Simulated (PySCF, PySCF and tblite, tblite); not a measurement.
# s-BuOH (C₄H₁₀O): conformers and averaged spectra

Aim: find the conformers of s-BuOH (C₄H₁₀O) (`CC[C@@H](C)O`), weigh them, and average their properties.

Programs: PySCF 2.14.0 with density-fitted response routines of our own, and tblite 0.8.0. All values are computed, except where a source is named. Atoms count from 0 throughout.

## Step 1: The molecule as given

15 atoms, charge 0, multiplicity 1; geometry from: MMFF94s geometry.

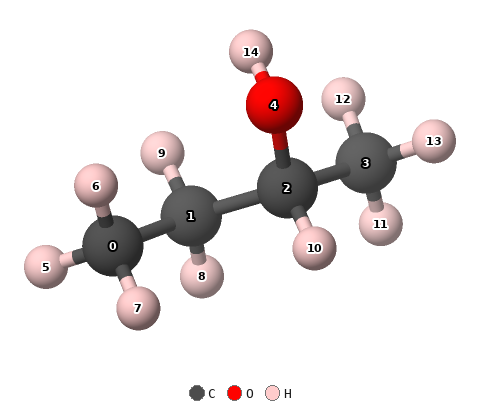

The starting geometry (carbon dark grey, oxygen red, hydrogen pink), atoms numbered.

## Step 2: GFN2-xTB relaxation, conformer 1

Job settings and geometry (Å):

```
{"job": {"xc": "GFN2-xTB", "basis": "xTB", "kind": "relax"}, "charge": 0, "multiplicity": 1}
C      1.953200    -0.383800     0.194100
C      0.544700    -0.341100    -0.424400
C     -0.417500     0.483400     0.423800
C     -1.800100     0.569000    -0.243000
O     -0.570900    -0.084400     1.726300
H      2.614900    -0.961100    -0.445200
H      1.935900    -0.843600     1.181600
H      2.360600     0.634000     0.297200
H      0.618800     0.060500    -1.428300
H      0.181900    -1.378400    -0.492400
H     -0.038300     1.500200     0.547900
H     -1.747300     1.025000    -1.220800
H     -2.244100    -0.434800    -0.332000
H     -2.483600     1.142100     0.385700
H     -0.912600    -0.979000     1.614200
```

The run is started by

```sh
OMP_NUM_THREADS=1 python ens_run.py task.json out
```

This one command runs the whole study; its stages follow in the order run.

Output:

```text
step      E/eV     max force
  0    -482.35109    0.847
  1    -482.37490    0.307
  2    -482.38070    0.266
  3    -482.38515    0.158
  4    -482.38738    0.117
  5    -482.38878    0.085
  6    -482.38990    0.089
  7    -482.39118    0.086
  8    -482.39232    0.074
  9    -482.39325    0.071
 10    -482.39398    0.072
 11    -482.39460    0.067
 12    -482.39508    0.057
 13    -482.39542    0.042
 14    -482.39565    0.038
 15    -482.39565    0.038
 16    -482.39574    0.027
 17    -482.39590    0.019
 18    -482.39594    0.021
 19    -482.39603    0.021
 20    -482.39608    0.019
 21    -482.39615    0.019
 22    -482.39621    0.018
 23    -482.39629    0.023
 24    -482.39638    0.024
 25    -482.39650    0.028
 26    -482.39664    0.030
 27    -482.39682    0.037
 28    -482.39707    0.040
 29    -482.39736    0.039
 30    -482.39761    0.033
 31    -482.39775    0.020
 32    -482.39782    0.016
 33    -482.39786    0.016
 34    -482.39790    0.016
 35    -482.39794    0.014
 36    -482.39797    0.014
 37    -482.39800    0.014
 38    -482.39803    0.013
 39    -482.39806    0.013
 40    -482.39810    0.014
 41    -482.39813    0.013
 42    -482.39816    0.013
 43    -482.39819    0.012
 44    -482.39822    0.011
 45    -482.39824    0.012
 46    -482.39826    0.010
 47    -482.39828    0.010
 48    -482.39829    0.009
 49    -482.39830    0.009
 50    -482.39831    0.009
 51    -482.39832    0.008
 52    -482.39833    0.008
 53    -482.39834    0.008
 54    -482.39834    0.007
 55    -482.39835    0.007
 56    -482.39836    0.006
 57    -482.39836    0.006
 58    -482.39837    0.006
 59    -482.39837    0.005
 60    -482.39838    0.006
 61    -482.39838    0.006
 62    -482.39839    0.005
 63    -482.39839    0.004
 64    -482.39840    0.007
 65    -482.39840    0.009
 66    -482.39841    0.009
 67    -482.39842    0.009
 68    -482.39843    0.008
 69    -482.39845    0.008
 70    -482.39846    0.009
 71    -482.39847    0.007
 72    -482.39847    0.004
```

Relaxing gained 0.047 eV and moved the atoms by 0.07 Å on average (rms).

**GFN2-xTB relaxation, conformer 2**

Job settings and geometry (Å):

```
{"job": {"xc": "GFN2-xTB", "basis": "xTB", "kind": "relax"}, "charge": 0, "multiplicity": 1}
C      1.627400     0.745900     0.393000
C      0.767800    -0.504400     0.492000
C     -0.721500    -0.235300     0.586900
C     -1.301300     0.423700    -0.679800
O     -1.410000    -1.471000     0.808000
H      2.677100     0.489600     0.425800
H      1.411000     1.437700     1.217300
H      1.443000     1.279800    -0.543400
H      0.991200    -1.173400    -0.346300
H      1.073700    -1.071300     1.398400
H     -0.947000     0.403300     1.447300
H     -2.394200     0.494600    -0.593800
H     -0.897800     1.419300    -0.822100
H     -1.088400    -0.194900    -1.559600
H     -1.235400    -2.035600     0.038400
```

Output:

```text
step      E/eV     max force
  0    -482.34053    0.996
  1    -482.36634    0.246
  2    -482.36992    0.220
  3    -482.37436    0.166
  4    -482.37634    0.122
  5    -482.37774    0.115
  6    -482.37859    0.101
  7    -482.37941    0.083
  8    -482.38003    0.065
  9    -482.38055    0.064
 10    -482.38106    0.080
 11    -482.38165    0.071
 12    -482.38222    0.065
 13    -482.38267    0.064
 14    -482.38298    0.043
 15    -482.38324    0.047
 16    -482.38347    0.043
 17    -482.38365    0.041
 18    -482.38381    0.030
 19    -482.38381    0.030
 20    -482.38389    0.027
 21    -482.38408    0.023
 22    -482.38414    0.024
 23    -482.38430    0.031
 24    -482.38440    0.027
 25    -482.38449    0.021
 26    -482.38456    0.022
 27    -482.38464    0.023
 28    -482.38470    0.020
 29    -482.38475    0.015
 30    -482.38478    0.017
 31    -482.38482    0.020
 32    -482.38487    0.021
 33    -482.38493    0.020
 34    -482.38498    0.019
 35    -482.38504    0.019
 36    -482.38511    0.019
 37    -482.38517    0.020
 38    -482.38523    0.016
 39    -482.38527    0.015
 40    -482.38530    0.013
 41    -482.38532    0.009
 42    -482.38533    0.008
 43    -482.38533    0.008
 44    -482.38534    0.009
 45    -482.38536    0.010
 46    -482.38538    0.011
 47    -482.38539    0.009
 48    -482.38541    0.010
 49    -482.38543    0.013
 50    -482.38545    0.012
 51    -482.38548    0.012
 52    -482.38550    0.012
 53    -482.38552    0.011
 54    -482.38554    0.011
 55    -482.38555    0.008
 56    -482.38556    0.007
 57    -482.38557    0.008
 58    -482.38557    0.009
 59    -482.38559    0.010
 60    -482.38560    0.009
 61    -482.38560    0.007
 62    -482.38561    0.007
 63    -482.38562    0.010
 64    -482.38564    0.015
 65    -482.38565    0.017
 66    -482.38568    0.016
 67    -482.38570    0.019
 68    -482.38574    0.020
 69    -482.38577    0.015
 70    -482.38579    0.009
 71    -482.38580    0.008
 72    -482.38581    0.008
 73    -482.38581    0.008
 74    -482.38582    0.008
 75    -482.38583    0.006
 76    -482.38583    0.006
 77    -482.38584    0.005
 78    -482.38584    0.005
 79    -482.38584    0.005
 80    -482.38585    0.004
 81    -482.38585    0.004
```

Relaxing gained 0.045 eV and moved the atoms by 0.07 Å on average (rms).

GFN2-xTB relaxation, conformer 3:

Job settings and geometry (Å):

```
{"job": {"xc": "GFN2-xTB", "basis": "xTB", "kind": "relax"}, "charge": 0, "multiplicity": 1}
C      1.409400     0.553300    -0.695300
C      0.849800    -0.674100     0.001000
C     -0.658500    -0.703400     0.190600
C     -1.207000     0.466200     1.007400
O     -1.312800    -0.715500    -1.076200
H      2.482000     0.470900    -0.807500
H      1.198100     1.469900    -0.127200
H      0.979600     0.674100    -1.690700
H      1.155400    -1.558900    -0.577100
H      1.332200    -0.771200     0.995700
H     -0.941600    -1.639100     0.684100
H     -0.723200     0.504800     1.996200
H     -1.079300     1.419100     0.514500
H     -2.280300     0.339700     1.167500
H     -1.208100     0.172200    -1.486100
```

Output:

```text
step      E/eV     max force
  0    -482.29970    1.146
  1    -482.33722    0.271
  2    -482.34086    0.238
  3    -482.34605    0.125
  4    -482.34735    0.095
  5    -482.34827    0.099
  6    -482.34896    0.089
  7    -482.34983    0.090
  8    -482.35049    0.074
  9    -482.35100    0.053
 10    -482.35144    0.064
 11    -482.35194    0.065
 12    -482.35243    0.052
 13    -482.35285    0.049
 14    -482.35321    0.048
 15    -482.35350    0.050
 16    -482.35369    0.037
 17    -482.35369    0.037
 18    -482.35376    0.025
 19    -482.35383    0.020
 20    -482.35387    0.019
 21    -482.35392    0.016
 22    -482.35395    0.016
 23    -482.35399    0.018
 24    -482.35403    0.018
 25    -482.35407    0.016
 26    -482.35411    0.018
 27    -482.35414    0.017
 28    -482.35419    0.016
 29    -482.35423    0.015
 30    -482.35427    0.013
 31    -482.35430    0.013
 32    -482.35433    0.011
 33    -482.35435    0.009
 34    -482.35437    0.009
 35    -482.35438    0.010
 36    -482.35439    0.007
 37    -482.35439    0.005
 38    -482.35440    0.005
 39    -482.35440    0.005
 40    -482.35441    0.005
 41    -482.35441    0.004
```

Relaxing gained 0.055 eV and moved the atoms by 0.04 Å on average (rms).

## Step 3: GFN2-xTB relaxation, conformer 4

Job settings and geometry (Å):

```
{"job": {"xc": "GFN2-xTB", "basis": "xTB", "kind": "relax"}, "charge": 0, "multiplicity": 1}
C      1.989900    -0.384800     0.001400
C      0.747800     0.501900    -0.200000
C     -0.534400    -0.233300     0.177300
C     -1.749300     0.699500     0.032700
O     -0.717800    -1.343800    -0.692000
H      1.942200    -1.263600    -0.648800
H      2.061900    -0.717600     1.036400
H      2.894800     0.184500    -0.237400
H      0.865400     1.395100     0.426000
H      0.716100     0.813000    -1.235500
H     -0.485700    -0.612500     1.198000
H     -1.662600     1.558500     0.700800
H     -1.868400     1.042500    -0.980800
H     -2.665700     0.156500     0.293400
H     -1.538500    -1.787900    -0.435100
```

Output:

```text
step      E/eV     max force
  0    -482.28722    0.952
  1    -482.31128    0.207
  2    -482.31544    0.190
  3    -482.31997    0.182
  4    -482.32285    0.179
  5    -482.32542    0.099
  6    -482.32669    0.084
  7    -482.32778    0.072
  8    -482.32871    0.076
  9    -482.32947    0.064
 10    -482.33004    0.073
 11    -482.33054    0.067
 12    -482.33099    0.058
 13    -482.33133    0.049
 14    -482.33154    0.032
 15    -482.33154    0.032
 16    -482.33162    0.024
 17    -482.33180    0.020
 18    -482.33183    0.020
 19    -482.33193    0.019
 20    -482.33198    0.019
 21    -482.33206    0.021
 22    -482.33213    0.020
 23    -482.33221    0.024
 24    -482.33231    0.027
 25    -482.33243    0.028
 26    -482.33255    0.030
 27    -482.33267    0.028
 28    -482.33279    0.033
 29    -482.33295    0.045
 30    -482.33311    0.040
 31    -482.33323    0.024
 32    -482.33330    0.023
 33    -482.33336    0.021
 34    -482.33343    0.024
 35    -482.33351    0.023
 36    -482.33357    0.024
 37    -482.33362    0.018
 38    -482.33366    0.016
 39    -482.33369    0.013
 40    -482.33371    0.012
 41    -482.33373    0.011
 42    -482.33375    0.011
 43    -482.33377    0.010
 44    -482.33379    0.011
 45    -482.33381    0.013
 46    -482.33384    0.018
 47    -482.33387    0.018
 48    -482.33391    0.015
 49    -482.33393    0.010
 50    -482.33395    0.011
 51    -482.33396    0.012
 52    -482.33397    0.010
 53    -482.33399    0.009
 54    -482.33401    0.009
 55    -482.33402    0.010
 56    -482.33403    0.011
 57    -482.33404    0.011
 58    -482.33406    0.010
 59    -482.33407    0.009
 60    -482.33408    0.008
 61    -482.33410    0.009
 62    -482.33411    0.009
 63    -482.33412    0.007
 64    -482.33413    0.007
 65    -482.33413    0.006
 66    -482.33414    0.008
 67    -482.33415    0.009
 68    -482.33417    0.012
 69    -482.33418    0.009
 70    -482.33420    0.009
 71    -482.33421    0.009
 72    -482.33423    0.011
 73    -482.33425    0.009
 74    -482.33425    0.005
 75    -482.33426    0.003
```

Relaxing gained 0.047 eV and moved the atoms by 0.07 Å on average (rms).

GFN2-xTB relaxation, conformer 5:

Job settings and geometry (Å):

```
{"job": {"xc": "GFN2-xTB", "basis": "xTB", "kind": "relax"}, "charge": 0, "multiplicity": 1}
C      1.704100     0.689500     0.170200
C      0.590100     0.323700    -0.818100
C     -0.439000    -0.640600    -0.222700
C     -1.249100    -0.023600     0.910800
O     -1.350500    -0.984900    -1.270300
H      2.181800    -0.201800     0.566300
H      1.306200     1.279700     1.005800
H      2.460900     1.305400    -0.326800
H      0.109300     1.225700    -1.175400
H      1.043700    -0.148100    -1.688300
H      0.036600    -1.561500     0.106200
H     -2.041100    -0.723000     1.242800
H     -0.622200     0.191400     1.794400
H     -1.743900     0.890000     0.599600
H     -1.991200    -1.614000    -0.916400
```

Output:

```text
step      E/eV     max force
  0    -482.27784    1.040
  1    -482.30822    0.233
  2    -482.31257    0.211
  3    -482.31651    0.166
  4    -482.32052    0.172
  5    -482.32407    0.142
  6    -482.32596    0.111
  7    -482.32724    0.103
  8    -482.32846    0.090
  9    -482.32945    0.081
 10    -482.33005    0.062
 11    -482.33040    0.038
 12    -482.33040    0.038
 13    -482.33056    0.036
 14    -482.33087    0.024
 15    -482.33095    0.023
 16    -482.33107    0.018
 17    -482.33115    0.021
 18    -482.33125    0.026
 19    -482.33132    0.022
 20    -482.33139    0.019
 21    -482.33146    0.021
 22    -482.33154    0.026
 23    -482.33164    0.027
 24    -482.33171    0.024
 25    -482.33177    0.016
 26    -482.33182    0.014
 27    -482.33184    0.012
 28    -482.33186    0.012
 29    -482.33188    0.011
 30    -482.33191    0.016
 31    -482.33194    0.019
 32    -482.33199    0.018
 33    -482.33202    0.017
 34    -482.33205    0.016
 35    -482.33209    0.018
 36    -482.33214    0.018
 37    -482.33218    0.016
 38    -482.33221    0.013
 39    -482.33224    0.013
 40    -482.33226    0.013
 41    -482.33229    0.013
 42    -482.33231    0.015
 43    -482.33234    0.014
 44    -482.33237    0.015
 45    -482.33241    0.017
 46    -482.33245    0.015
 47    -482.33250    0.018
 48    -482.33255    0.019
 49    -482.33260    0.019
 50    -482.33265    0.019
 51    -482.33270    0.019
 52    -482.33276    0.021
 53    -482.33282    0.019
 54    -482.33288    0.018
 55    -482.33292    0.016
 56    -482.33295    0.018
 57    -482.33299    0.017
 58    -482.33302    0.018
 59    -482.33305    0.016
 60    -482.33308    0.016
 61    -482.33312    0.017
 62    -482.33315    0.013
 63    -482.33316    0.008
 64    -482.33317    0.008
 65    -482.33318    0.010
 66    -482.33320    0.013
 67    -482.33322    0.010
 68    -482.33323    0.010
 69    -482.33324    0.010
 70    -482.33326    0.012
 71    -482.33328    0.013
 72    -482.33330    0.009
 73    -482.33331    0.007
 74    -482.33332    0.006
 75    -482.33332    0.006
 76    -482.33333    0.008
 77    -482.33334    0.005
 78    -482.33334    0.004
```

The energy fell by 0.055 eV, and the atoms moved 0.08 Å (root mean square).

**GFN2-xTB relaxation, conformer 6**

Job settings and geometry (Å):

```
{"job": {"xc": "GFN2-xTB", "basis": "xTB", "kind": "relax"}, "charge": 0, "multiplicity": 1}
C     -1.620400     0.382300    -0.594000
C     -0.752800    -0.554800     0.198000
C      0.756800    -0.397100    -0.072500
C      1.290100     0.976400     0.322300
O      1.464300    -1.381700     0.672800
H     -1.442200     0.285400    -1.668700
H     -1.464200     1.430900    -0.309500
H     -2.678300     0.160100    -0.411000
H     -0.936600    -0.429600     1.280700
H     -1.044500    -1.594200    -0.011700
H      0.951100    -0.565600    -1.140200
H      0.849400     1.772600    -0.261700
H      1.092400     1.168600     1.400900
H      2.382500     0.998800     0.197500
H      1.148000    -2.244000     0.375200
```

Output:

```text
step      E/eV     max force
  0    -482.27568    1.021
  1    -482.30498    0.249
  2    -482.30865    0.168
  3    -482.31423    0.182
  4    -482.31695    0.176
  5    -482.31908    0.105
  6    -482.32008    0.093
  7    -482.32093    0.067
  8    -482.32156    0.072
  9    -482.32209    0.060
 10    -482.32254    0.063
 11    -482.32293    0.057
 12    -482.32324    0.040
 13    -482.32324    0.040
 14    -482.32337    0.030
 15    -482.32358    0.028
 16    -482.32366    0.028
 17    -482.32379    0.022
 18    -482.32386    0.021
 19    -482.32394    0.020
 20    -482.32403    0.025
 21    -482.32413    0.025
 22    -482.32421    0.024
 23    -482.32426    0.019
 24    -482.32431    0.024
 25    -482.32436    0.022
 26    -482.32442    0.018
 27    -482.32446    0.015
 28    -482.32449    0.012
 29    -482.32451    0.009
 30    -482.32451    0.008
 31    -482.32452    0.006
 32    -482.32454    0.008
 33    -482.32455    0.009
 34    -482.32455    0.006
 35    -482.32456    0.007
 36    -482.32456    0.007
 37    -482.32457    0.006
 38    -482.32457    0.006
 39    -482.32458    0.006
 40    -482.32458    0.007
 41    -482.32459    0.008
 42    -482.32460    0.007
 43    -482.32460    0.005
 44    -482.32460    0.004
 45    -482.32461    0.006
 46    -482.32461    0.005
 47    -482.32461    0.004
```

Gain 0.049 eV; displacement 0.04 Å root mean square.

## Step 4: DFT optimisation, conformer 1: PBE0-D3(BJ)/def2-SVP

Job settings and geometry (Å):

```
{"job": {"kind": "geom", "xc": "PBE0", "basis": "def2-SVP", "d3": "d3bj", "grid": 1, "maxiter": 40}, "charge": 0, "multiplicity": 1}
C      1.946255    -0.373004     0.180943
C      0.546756    -0.356934    -0.421655
C     -0.432726     0.455098     0.436847
C     -1.798543     0.561754    -0.244380
O     -0.553025    -0.086930     1.734904
H      2.602487    -1.026719    -0.388559
H      1.905157    -0.725938     1.208601
H      2.369675     0.628603     0.182405
H      0.576961     0.072459    -1.424370
H      0.172441    -1.381652    -0.507016
H     -0.026333     1.459405     0.598749
H     -1.710849     1.095698    -1.186352
H     -2.202483    -0.430530    -0.442063
H     -2.492171     1.097094     0.399428
H     -0.908017    -0.980417     1.657261
```

Output:

```text
step   0  E = -233.23105138  max force = 0.015778
step   1  E = -233.23251454  max force = 0.002638
step   2  E = -233.23254739  max force = 0.000573
step   3  E = -233.23255298  max force = 0.000145
optimisation converged
```

It took 16 s on 1 thread of Arm Neoverse V2, shared host; peak memory 0.48 GiB.

Relaxing gained 0.041 eV and moved the atoms by 0.04 Å on average (rms).

## Step 5: DFT optimisation, conformer 2: PBE0-D3(BJ)/def2-SVP

Job settings and geometry (Å):

```
{"job": {"kind": "geom", "xc": "PBE0", "basis": "def2-SVP", "d3": "d3bj", "grid": 1, "maxiter": 40}, "charge": 0, "multiplicity": 1}
C      1.621557     0.759352     0.414527
C      0.781600    -0.510289     0.461546
C     -0.726326    -0.240974     0.566132
C     -1.290111     0.398129    -0.703033
O     -1.420572    -1.432619     0.879654
H      2.679446     0.507226     0.423755
H      1.410265     1.386530     1.277499
H      1.418145     1.332013    -0.486588
H      0.975114    -1.112121    -0.431480
H      1.072579    -1.103146     1.331954
H     -0.917333     0.416075     1.421786
H     -2.372330     0.470813    -0.623944
H     -0.885970     1.395723    -0.843887
H     -1.044048    -0.207419    -1.574652
H     -1.306430    -2.051303     0.148812
```

Output:

```text
step   0  E = -233.22971930  max force = 0.015001
step   1  E = -233.23114144  max force = 0.003268
step   2  E = -233.23119200  max force = 0.000810
step   3  E = -233.23120507  max force = 0.000377
optimisation converged
```

Wall time 16 s (1 thread of Arm Neoverse V2, shared host); peak memory 0.49 GiB.

Relaxing gained 0.040 eV and moved the atoms by 0.05 Å on average (rms).

## Step 6: DFT optimisation, conformer 3: PBE0-D3(BJ)/def2-SVP

Job settings and geometry (Å):

```
{"job": {"kind": "geom", "xc": "PBE0", "basis": "def2-SVP", "d3": "d3bj", "grid": 1, "maxiter": 40}, "charge": 0, "multiplicity": 1}
C      1.394521     0.572910    -0.690147
C      0.851548    -0.669541     0.009630
C     -0.679273    -0.689659     0.170832
C     -1.193158     0.469712     1.026157
O     -1.337895    -0.733968    -1.076556
H      2.473760     0.491485    -0.796932
H      1.180554     1.473574    -0.119898
H      0.969439     0.676507    -1.687078
H      1.136142    -1.552057    -0.567042
H      1.300616    -0.756138     1.000415
H     -0.954464    -1.634825     0.653931
H     -0.694689     0.477352     1.991562
H     -1.017383     1.422763     0.531055
H     -2.263556     0.361307     1.183853
H     -1.170574     0.098568    -1.533188
```

Output:

```text
step   0  E = -233.22954571  max force = 0.013953
step   1  E = -233.23078965  max force = 0.001886
step   2  E = -233.23080805  max force = 0.000284
step   3  E = -233.23080917  max force = 0.000135
optimisation converged
```

Wall time 16 s (1 thread of Arm Neoverse V2, shared host); peak memory 0.5 GiB.

Gain 0.034 eV; displacement 0.04 Å root mean square.

## Step 7: DFT optimisation, conformer 4: PBE0-D3(BJ)/def2-SVP

Job settings and geometry (Å):

```
{"job": {"kind": "geom", "xc": "PBE0", "basis": "def2-SVP", "d3": "d3bj", "grid": 1, "maxiter": 40}, "charge": 0, "multiplicity": 1}
C      1.980094    -0.376447     0.027386
C      0.751072     0.490845    -0.212802
C     -0.541867    -0.239277     0.156845
C     -1.751006     0.693012     0.068265
O     -0.677508    -1.334270    -0.729858
H      1.891605    -1.300876    -0.536174
H      2.074910    -0.620911     1.083446
H      2.880414     0.143683    -0.290350
H      0.818861     1.407377     0.375773
H      0.695871     0.759931    -1.268638
H     -0.456384    -0.616378     1.191212
H     -1.632480     1.531455     0.749073
H     -1.850892     1.072947    -0.946084
H     -2.664483     0.161298     0.332042
H     -1.522622    -1.764400    -0.563835
```

Output:

```text
step   0  E = -233.23060626  max force = 0.018037
step   1  E = -233.23211183  max force = 0.002904
step   2  E = -233.23218719  max force = 0.000714
step   3  E = -233.23220826  max force = 0.000573
step   4  E = -233.23222517  max force = 0.000781
step   5  E = -233.23223345  max force = 0.000556
step   6  E = -233.23223448  max force = 0.000191
optimisation converged
```

It took 28 s on 1 thread of Arm Neoverse V2, shared host; peak memory 0.49 GiB.

The energy fell by 0.044 eV, and the atoms moved 0.07 Å (root mean square).

[end of part 1 of 3]
